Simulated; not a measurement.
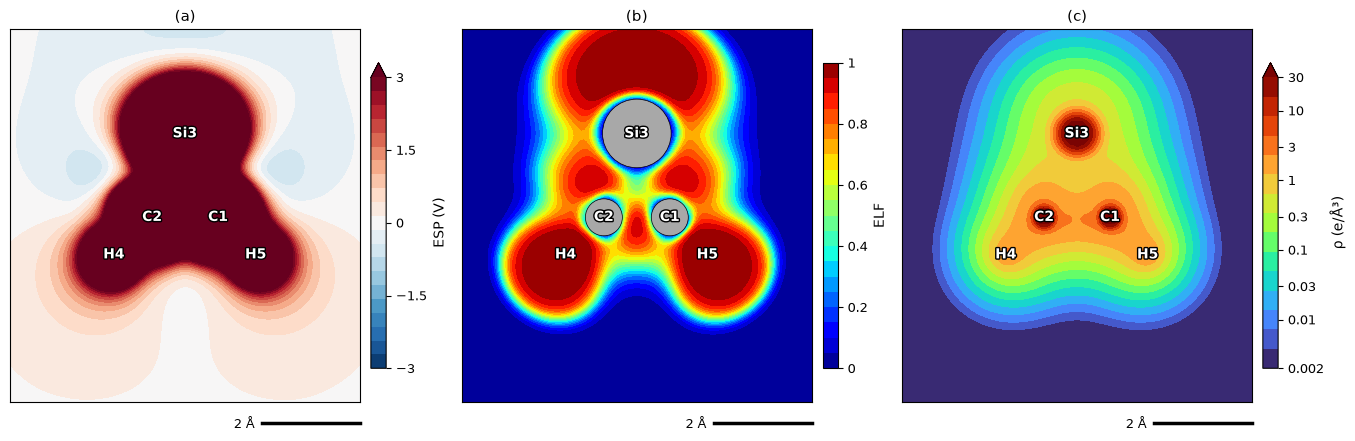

*C2H2Si (SMILES C1=[Si]=C1). (a) electrostatic potential; (b) ELF; (c) total electron density on the molecular plane. Grey discs cover the atomic cores in the ELF map.*

Geometry: B3LYP/6-31G*.

The calculation used isolated molecule in a Gaussian basis; Kohn-Sham density functional theory, functional PBE0.

Input file:

```
crystal:
  periodic: [false, false, false]
  atoms:
    - symbol: C
      position_ang: [0.426446, 0.895856, -0.005980]
    - symbol: C
      position_ang: [-0.461840, 0.916097, 1.002525]
    - symbol: Si
      position_ang: [-0.734936, -0.524565, -0.104756]
    - symbol: H
      position_ang: [-0.652879, 1.566947, 1.852669]
    - symbol: H
      position_ang: [1.258409, 1.523413, -0.317192]
basis:
  gaussian:
    orbitals: def2-TZVPD
hamiltonian:
  xc: pbe0
output: {forces: true, orbitals: {seedname: orbitals}}
```

Command:

```sh
dft run input.yaml --threads 1 --pin off --max-ram 2610MiB --events-out events.jsonl --progress --plain --runs-dir runs
```

**What does the map show?**

Atoms in the plane: C, Si and H. C–C (1.34 Å): ρ at the midpoint is about 2.3 e/Å³; the ELF peaks at about 0.90 between the atoms (a multiple bond). C–Si (1.84 Å): ρ at the midpoint is about 0.87 e/Å³; the ELF peaks at about 0.80 between the atoms, as expected for a covalent bond. C–H (1.09 Å): ρ at the midpoint is about 2 e/Å³; the ELF climbs to about 1 towards the hydrogen, as it does in any bond to H; a covalent bond by its length. The ELF also peaks beside Si3, away from the bonds: lone-pair regions. Outside the dense part of the molecule the potential is most negative (−0.6 V) near C1 and C2.

Timing: the run behind this (5 atoms in its input) took 3.3 s (wall time) on one thread of Arm Neoverse V1. The host was shared, so the time is rough. The program was a development build.
